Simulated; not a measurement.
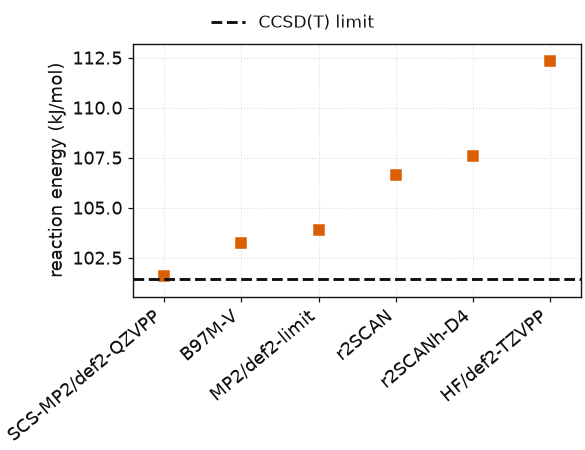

Electronic reaction energy of BH₃TeO (OB[TeH]) + C₂H₅FO (COCF) → C₂H₅FOTe (COC(F)[TeH]) + BH₃O (BO) (SMILES in brackets) at several levels (functionals in def2-TZVPP unless a basis is named), isolated molecules at PBE0-D4 triple-zeta geometries, minima by their frequencies, no zero-point or thermal terms. The line is frozen-core CCSD(T) at the basis limit (MP2 extrapolated from triple and quadruple zeta, plus CCSD(T) less MP2 in a smaller set). No dispersion term is added to r2SCAN. The distance of SCS-MP2/def2-QZVPP to the limit includes basis error. Core potentials past Kr.

### What range do the values span, the line included?

From 101.4 kJ/mol (CCSD(T) limit) to 112.3 kJ/mol (HF/def2-TZVPP).

### Give the values.

```
             level  kJ/mol  less CCSD(T) limit
SCS-MP2/def2-QZVPP   101.6                 0.2
            B97M-V   103.2                 1.8
    MP2/def2-limit   103.9                 2.4
            r2SCAN   106.6                 5.2
        r2SCANh-D4   107.6                 6.2
     HF/def2-TZVPP   112.3                10.9
     CCSD(T) limit   101.4                 0.0
```

Known limits of this run: outer-core shells are correlated without core-valence functions, which makes the correlated values less sure; spin-orbit coupling is left out, and with Te it can shift these values; one conformer of each flexible molecule.
